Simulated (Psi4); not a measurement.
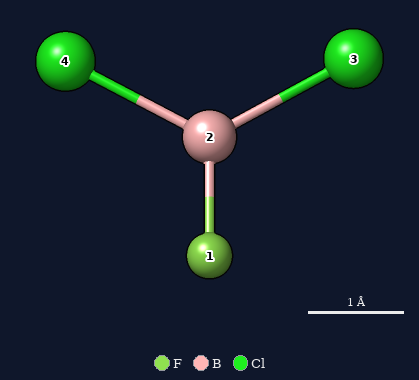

The structure (ball-and-stick view, seen at a tilt; atoms are numbered from 1 in the order of the input).

**Single-point calculation, with input and output: BCl2F**

System: BCl2F, multiplicity 3.
Method: B3LYP/6-31G*, UKS (Psi4 1.11).

The geometry is that of the parent species in another charge or spin state. The geometry comes from this level: PBE0-D4/def2-TZVP.

Input file (bcl2f.dat):
```
memory 2200 MB

molecule {
  0 3
  F      0.114370    -1.165320    -0.781190
  B      0.007910    -0.080610    -0.054040
  Cl    -1.549540     0.373780     0.571420
  Cl     1.427260     0.872140     0.263810
  symmetry c1
  no_reorient
  no_com
}

set {
  reference            uks
  puream               false
  e_convergence        1e-09
  d_convergence        1e-08
  scf_type             pk
  dft_radial_points    99
  dft_spherical_points 590
  maxiter              100
}

e_tot, wfn = energy('b3lyp/6-31G*', return_wfn=True)
oeprop(wfn, 'MULLIKEN_CHARGES', 'LOWDIN_CHARGES', 'QUADRUPOLE')
```

Run as:
```bash
psi4 bcl2f.dat bcl2f.out -n 1
```

Output:
```
Psi4 1.11 release

   => Loading Basis Set <=

    Name: 6-31G*
    Role: ORBITAL
    Keyword: BASIS

         ---------------------------------------------------------
                                   SCF
                              UKS Reference
                        1 Threads,   2098 MiB Core
         ---------------------------------------------------------

  ==> Geometry <==

    Molecular point group: c1
    Full point group: C1

    Geometry (in Angstrom), charge = 0, multiplicity = 3:

       Center              X                  Y                   Z               Mass
    ------------   -----------------  -----------------  -----------------  -----------------
         F            0.114370000000    -1.165320000000    -0.781190000000    18.998403162730
         B            0.007910000000    -0.080610000000    -0.054040000000    11.009305360000
         CL          -1.549540000000     0.373780000000     0.571420000000    34.968852682000
         CL           1.427260000000     0.872140000000     0.263810000000    34.968852682000

  Running in c1 symmetry.

  Rotational constants: A =      0.21795  B =      0.10475  C =      0.07075 [cm^-1]
  Rotational constants: A =   6533.98786  B =   3140.31978  C =   2120.95915 [MHz]
  Nuclear repulsion =  181.669072785720488

  Charge       = 0
  Multiplicity = 3
  Electrons    = 48
  Nalpha       = 25
  Nbeta        = 23

  ==> Algorithm <==

  SCF Algorithm Type is PK.
  DIIS enabled.
  MOM disabled.
  Fractional occupation disabled.
  Guess Type is SAD.
  Energy threshold   = 1.00e-09
  Density threshold  = 1.00e-08
  Integral threshold = 1.00e-12

  ==> Primary Basis <==

  Basis Set: 6-31G*
    Blend: 6-31G*
    Number of shells: 28
    Number of basis functions: 68
    Number of Cartesian functions: 68
    Spherical Harmonics?: false
    Max angular momentum: 2

  ==> DFT Potential <==

   => LibXC <=

    Version 7.1.2

   => Composite Functional: B3LYP <=

    B3LYP Hyb-GGA Exchange-Correlation Functional

    Deriv               =              1
    GGA                 =           TRUE
    Meta                =          FALSE

    Exchange Hybrid     =           TRUE
    MP2 Hybrid          =          FALSE

   => Exchange Functionals <=

    0.0800   Slater exchange
    0.7200         Becke 88

   => Exact (HF) Exchange <=

    0.2000               HF

   => Correlation Functionals <=

    0.1900   Vosko, Wilk & Nusair (VWN5_RPA)
    0.8100   Lee, Yang & Parr

   => LibXC Density Thresholds  <==

    XC_HYB_GGA_XC_B3LYP:  1.00E-15

   => Molecular Quadrature <=

    Radial Scheme          =       TREUTLER
    Pruning Scheme         =           NONE
    Nuclear Scheme         =       TREUTLER

    Blocking Scheme        =         OCTREE
    BS radius alpha        =              1
    Pruning alpha          =              1
    Radial Points          =             99
    Spherical Points       =            590
    Total Points           =         215292
    Total Blocks           =           1645
    Max Points             =            256
    Max Functions          =             66
    Weights Tolerance      =       1.00E-15

  ==> Integral Setup <==

  Using in-core PK algorithm.
   Calculation information:
      Number of atoms:                   4
      Number of AO shells:              28
      Number of primitives:             84
      Number of atomic orbitals:        68
      Number of basis functions:        68

      Integral cutoff                 1.00e-12
      Number of threads:                 1

  Performing in-core PK
  Using 5506062 doubles for integral storage.
  We computed 73657 shell quartets total.
  Whereas there are 82621 unique shell quartets.

  ==> DiskJK: Disk-Based J/K Matrices <==

    J tasked:                  Yes
    K tasked:                  Yes
    wK tasked:                  No
    Memory [MiB]:             1221
    Schwarz Cutoff:          1E-12

  Cached 100.0% of DFT collocation blocks in 0.344 [GiB].

  Minimum eigenvalue in the overlap matrix is 4.9597569186E-03.
  Reciprocal condition number of the overlap matrix is 8.4686034484E-04.
    Using symmetric orthogonalization.

  ==> Pre-Iterations <==

  SCF Guess: Superposition of Atomic Densities via on-the-fly atomic UHF (no occupation information).

   -------------------------
    Irrep   Nso     Nmo
   -------------------------
     A         68      68
   -------------------------
    Total      68      68
   -------------------------

  ==> Iterations <==

                        Total Energy        Delta E     RMS |[F,P]|

   @UKS iter SAD: -1045.09220262858889   -1.04509e+03   0.00000e+00
   @UKS iter   1: -1044.90506824748195    1.87134e-01   6.01816e-03 ADIIS/DIIS
   @UKS iter   2: -1044.49280840192773    4.12260e-01   1.49364e-02 ADIIS/DIIS
   @UKS iter   3: -1044.96408865705757   -4.71280e-01   2.55156e-03 ADIIS/DIIS
   @UKS iter   4: -1044.97707714705734   -1.29885e-02   7.24352e-04 ADIIS/DIIS
   @UKS iter   5: -1044.97839232779347   -1.31518e-03   3.00036e-04 ADIIS/DIIS
   @UKS iter   6: -1044.97857286246290   -1.80535e-04   4.44770e-05 DIIS
   @UKS iter   7: -1044.97857976206205   -6.89960e-06   1.55131e-05 DIIS
   @UKS iter   8: -1044.97858075058230   -9.88520e-07   4.99701e-06 DIIS
   @UKS iter   9: -1044.97858088117755   -1.30595e-07   2.21720e-06 DIIS
   @UKS iter  10: -1044.97858087689224    4.28531e-09   3.06917e-06 DIIS
   @UKS iter  11: -1044.97858090623208   -2.93398e-08   1.32522e-06 DIIS
   @UKS iter  12: -1044.97858091056514   -4.33306e-09   7.48721e-07 DIIS
   @UKS iter  13: -1044.97858091204830   -1.48316e-09   4.56907e-08 DIIS
   @UKS iter  14: -1044.97858091206422   -1.59162e-11   1.18596e-08 DIIS
   @UKS iter  15: -1044.97858091206513   -9.09495e-13   4.32750e-09 DIIS
  Energy and wave function converged.

  ==> Post-Iterations <==

   Electrons on quadrature grid:
      Nalpha   =   24.9999998098 ; deviation = -1.902e-07
      Nbeta    =   22.9999998139 ; deviation = -1.861e-07
      Ntotal   =   47.9999996237 ; deviation = -3.763e-07

   @Spin Contamination Metric:   5.376170619E-03
   @S^2 Expected:                2.000000000E+00
   @S^2 Observed:                2.005376171E+00
   @S   Expected:                1.000000000E+00
   @S   Observed:                1.000000000E+00

    Orbital Energies [Eh]
    ---------------------

    Alpha Occupied:

       1A   -101.613901     2A   -101.613900     3A    -24.691083
       4A     -9.529486     5A     -9.529470     6A     -7.294243
       7A     -7.294235     8A     -7.287293     9A     -7.287282
      10A     -7.282073    11A     -7.282068    12A     -6.805174
      13A     -1.201765    14A     -0.909153    15A     -0.883393
      16A     -0.552374    17A     -0.497219    18A     -0.493309
      19A     -0.461396    20A     -0.409885    21A     -0.401313
      22A     -0.391481    23A     -0.381638    24A     -0.374854
      25A     -0.086066

    Alpha Virtual:

      26A      0.046981    27A      0.159838    28A      0.162177
      29A      0.289595    30A      0.340611    31A      0.382385
      32A      0.384156    33A      0.394046    34A      0.412647
      35A      0.442764    36A      0.444086    37A      0.468124
      38A      0.556060    39A      0.610692    40A      0.654032
      41A      0.686592    42A      0.776844    43A      0.791311
      44A      0.791691    45A      0.795632    46A      0.848203
      47A      0.861224    48A      0.903342    49A      1.031947
      50A      1.099334    51A      1.205098    52A      1.280568
      53A      1.366194    54A      1.416984    55A      1.481832
      56A      1.651078    57A      1.705506    58A      1.793719
      59A      1.875576    60A      1.908542    61A      2.020842
      62A      2.342547    63A      2.479941    64A      3.171100
      65A      3.423181    66A      4.179747    67A      4.247335
      68A      4.570351

    Beta Occupied:

       1A   -101.610020     2A   -101.610019     3A    -24.684782
       4A     -9.525842     5A     -9.525831     6A     -7.285768
       7A     -7.285759     8A     -7.282558     9A     -7.282553
      10A     -7.278617    11A     -7.278611    12A     -6.795271
      13A     -1.188160    14A     -0.882922    15A     -0.856642
      16A     -0.533882    17A     -0.479362    18A     -0.476800
      19A     -0.431633    20A     -0.380707    21A     -0.371415
      22A     -0.358807    23A     -0.357964

    Beta Virtual:

      24A     -0.287686    25A      0.042835    26A      0.084598
      27A      0.174727    28A      0.179433    29A      0.299001
      30A      0.349187    31A      0.395529    32A      0.401927
      33A      0.412648    34A      0.423125    35A      0.449227
      36A      0.461507    37A      0.507137    38A      0.572126
      39A      0.620142    40A      0.675926    41A      0.706334
      42A      0.809978    43A      0.825621    44A      0.828002
      45A      0.829993    46A      0.866737    47A      0.884081
      48A      0.924495    49A      1.065815    50A      1.110514
      51A      1.212897    52A      1.305382    53A      1.393199
      54A      1.456386    55A      1.491157    56A      1.680803
      57A      1.715989    58A      1.812304    59A      1.889443
      60A      1.923453    61A      2.036318    62A      2.366374
      63A      2.488316    64A      3.178266    65A      3.448516
      66A      4.191530    67A      4.259542    68A      4.578540

    Final Occupation by Irrep:
              A
    DOCC [    23 ]
    SOCC [     2 ]
    NA   [    25 ]
    NB   [    23 ]

  @UKS Final Energy: -1044.97858091206513

   => Energetics <=

    Nuclear Repulsion Energy =            181.6690727857204877
    One-Electron Energy =               -1804.1910624838405965
    Two-Electron Energy =                 634.8274835648469434
    DFT Exchange-Correlation Energy =     -57.2840747787919398
    Empirical Dispersion Energy =           0.0000000000000000
    VV10 Nonlocal Energy =                  0.0000000000000000
    Total Energy =                      -1044.9785809120651265

  UHF NO Occupations:
  HONO-2 :   23  A 1.9989625
  HONO-1 :   24  A 1.0000000
  HONO-0 :   25  A 1.0000000
  LUNO+0 :   26  A 0.0010375
  LUNO+1 :   27  A 0.0007468
  LUNO+2 :   28  A 0.0002605
  LUNO+3 :   29  A 0.0001995

Computation Completed

Properties will be evaluated at   0.000000,   0.000000,   0.000000 [a0]

Properties computed using the SCF density matrix

 Multipole Moments:

 ------------------------------------------------------------------------------------
     Multipole            Electronic (a.u.)      Nuclear  (a.u.)        Total (a.u.)
 ------------------------------------------------------------------------------------

 L = 1.  Multiply by 2.5417464519 to convert [e a0] to [Debye]
 Dipole X            :          1.8602088           -1.9083966           -0.0481879
 Dipole Y            :        -18.9537053           19.4447338            0.4910285
 Dipole Z            :        -12.7061526           13.0353308            0.3291782
 Magnitude           :                                                    0.5931184

 ------------------------------------------------------------------------------------

	total time  =          9 seconds =       0.15 minutes

Properties will be evaluated at   0.000000,   0.000000,   0.000000 [a0]
OEProp: No title given, name of density matrix used for the following properties is 'SCF alpha density'

 Multipole Moments:

 ------------------------------------------------------------------------------------
     Multipole            Electronic (a.u.)      Nuclear  (a.u.)        Total (a.u.)
 ------------------------------------------------------------------------------------

 L = 1.  Multiply by 2.5417464519 to convert [e a0] to [Debye]
 Dipole X            :          1.8602088           -1.9083966           -0.0481879
 Dipole Y            :        -18.9537053           19.4447338            0.4910285
 Dipole Z            :        -12.7061526           13.0353308            0.3291782
 Magnitude           :                                                    0.5931184

 L = 2.  Multiply by 1.3450342976 to convert [e a0^2] to [Debye ang]
 Quadrupole XX       :       -293.4040916          269.8528981          -23.5511935
 Quadrupole XY       :        -35.6406324           36.1114365            0.4708040
 Quadrupole XZ       :         33.4213539          -33.7742571           -0.3529033
 Quadrupole YY       :       -124.4957244           98.4185486          -26.0771758
 Quadrupole YZ       :        -55.9927653           56.2696483            0.2768830
 Quadrupole ZZ       :        -70.1155274           43.7130582          -26.4024692
 Traceless XX        :       -130.7323104          132.5247298            1.7924193
 Traceless YY        :         38.1760567          -38.9096197           -0.7335630
 Traceless ZZ        :         92.5562537          -93.6151101           -1.0588564

 ------------------------------------------------------------------------------------
  Mulliken Charges: (a.u.)
   Center  Symbol    Alpha    Beta     Spin     Total
       1     F     4.65105  4.51637  0.13468 -0.16741
       2     B     2.95965  2.08574  0.87390 -0.04539
       3    CL     8.69465  8.19895  0.49571  0.10640
       4    CL     8.69465  8.19894  0.49571  0.10640

   Total alpha = 25.00000, Total beta = 23.00000, Total charge =  0.00000

  Lowdin Charges: (a.u.)
   Center  Symbol    Alpha    Beta     Spin     Total
       1     F     4.62068  4.44877  0.17191 -0.06944
       2     B     3.14750  2.36504  0.78247 -0.51254
       3    CL     8.61567  8.09280  0.52287  0.29153
       4    CL     8.61615  8.09340  0.52275  0.29046

  Total alpha = 25.00000, Total beta = 23.00000, Total charge = -0.00000

    Psi4 run time: 0:00:08.59
```

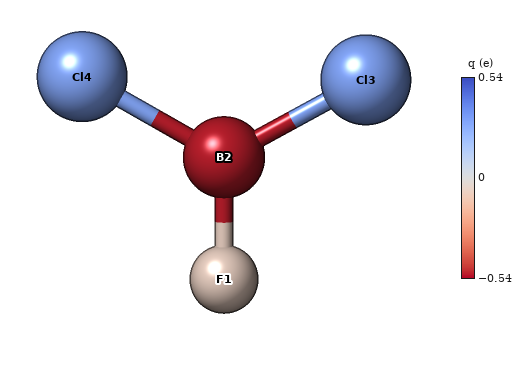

Löwdin charges, as the colour of each atom (ball-and-stick view, seen at a tilt; atoms are numbered from 1 in the order of the input). By element: F −0.07, B −0.51 and Cl +0.29 e.

Results in brief:

- outcome: converged
- total energy: −1044.978581 hartree
- basis functions: 68
- ⟨S²⟩: 2.005
- dipole moment: 1.51 D
- hardware: 1 thread of INTEL XEON PLATINUM @ 2.10GHz (Emerald Rapids), 24 GiB of memory available, shared host
- wall time: 9.6 s
- peak memory: 0.61 GiB
